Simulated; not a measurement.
**Ligand exchange: CH4O + B(NH2)3 → CH5NO + BH(NH2)2**

Species: CH4O (methanol) `CO`, singlet; B(NH2)3, singlet; CH5NO `CON`, singlet; BH(NH2)2, singlet. The partners trade H for NH2: O–H and B–NH2 bonds give way to O–NH2 and B–H.

Shapes, held fixed at every level: PBE0-D4/def2-TZVP. Flexible molecules stand in one conformer, not always the lowest. Programs: an electronic-structure code. Electronic energies: no zero-point or thermal term.

```csv
level,kind,ΔE (kJ/mol),less CCSD(T)/CBS estimate,core time (sum over the molecules)
HF/def2-SVP,Hartree–Fock,+280.2,-1.9,–
SPW92/def2-TZVPP,LDA,+269.1,-13.0,11 s
r2SCAN-D4/def2-TZVPP,meta-GGA,+273.0,-9.1,32 s
r2SCAN0-D4/def2-TZVPP,global hybrid,+282.8,+0.7,30 s
wB97M-V/def2-TZVPP,range-separated hybrid,+273.8,-8.3,65 s
CCSD/def2-SVP,coupled cluster or CI,+262.9,-19.2,–
CCSD(T)/def2-TZVPP,coupled cluster or CI,+275.1,-7.0,85 s
CCSD(T)/CBS estimate,coupled cluster or CI,+282.1,0.0,5.9 min
```

The highest level, CCSD(T)/CBS estimate, gives ΔE = +282.1 kJ/mol; the levels span +262.9 to +282.8. The column of differences is taken from that level and isn't an error. No measured value is set beside it here. The CBS estimate extrapolates MP2 from def2-TZVPP and def2-QZVPP and adds CCSD(T) − MP2 in the triple-zeta set, cores frozen. Core time is wall time times threads, on shared x86 and Arm servers, and rough.

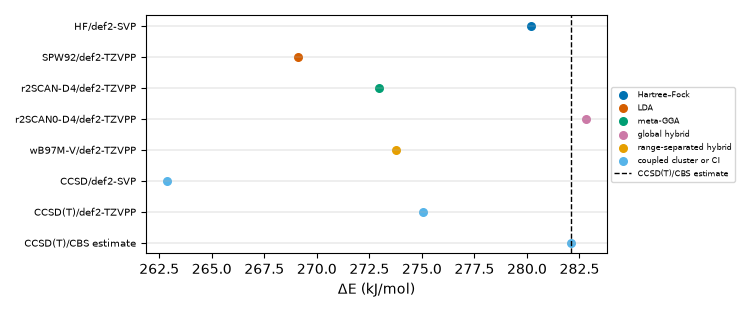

The values of the table, level by level.

Run times: 27 of the runs behind this (inputs of 6 to 10 atoms) needed 0.55 to 71 s of wall time each (median 3.8 s), on 2 threads of AMD EPYC 7R13 (where recorded), plus one NVIDIA H100 GPU for 2 of the runs. Some hosts and some GPUs were shared, and the program was a development build.
